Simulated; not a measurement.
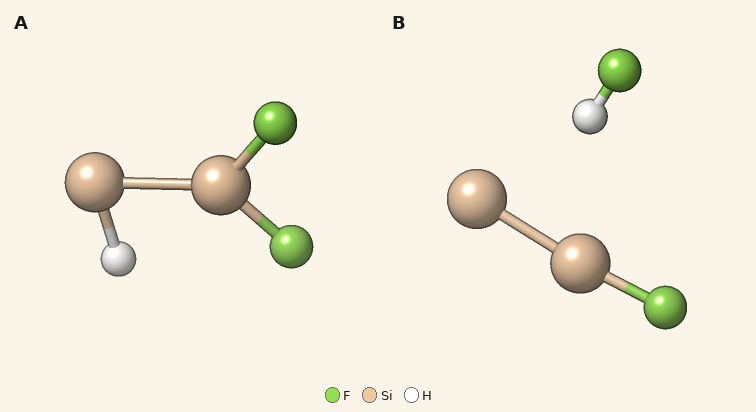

2 stationary structures of one formula. The species has charge −1 and is a spin singlet. Geometries: PBE0-D4/def2-TZVPD. Electronic energies: RHF-CCSD(T) (frozen core)/def2-TZVPPD, without zero-point energy. No frequency run is at hand to confirm each as a minimum.

> Rank them by energy, lowest first.

A is lowest (Cs); B lies 2.246 eV above it (Cs).

Give E(B) − E(A) in eV at these levels too: r2SCAN-D4/def2-TZVPPD; PBE-D4/def2-TZVPPD; RHF-CCSD(T) (frozen core)/def2-TZVPPD; B3LYP-D4/def2-TZVPPD; PBE0-D4/def2-TZVPPD; PBE0-D4/def2-TZVPD; ωB97M-V/def2-TZVPPD.

```json
{"level": "r2SCAN-D4/def2-TZVPPD", "E(B) − E(A) (eV)": "+2.397"}
{"level": "PBE-D4/def2-TZVPPD", "E(B) − E(A) (eV)": "+2.131"}
{"level": "RHF-CCSD(T) (frozen core)/def2-TZVPPD", "E(B) − E(A) (eV)": "+2.246"}
{"level": "B3LYP-D4/def2-TZVPPD", "E(B) − E(A) (eV)": "+2.365"}
{"level": "PBE0-D4/def2-TZVPPD", "E(B) − E(A) (eV)": "+2.334"}
{"level": "PBE0-D4/def2-TZVPD", "E(B) − E(A) (eV)": "+2.368"}
{"level": "ωB97M-V/def2-TZVPPD", "E(B) − E(A) (eV)": "+2.483"}
```

Timing: 14 timed runs behind this (inputs of 5 atoms) took 1.6 to 50 s of wall time each (median 3.7 s), on 2 threads of Arm Neoverse V2. The hosts were shared with other jobs. The program was a development build.
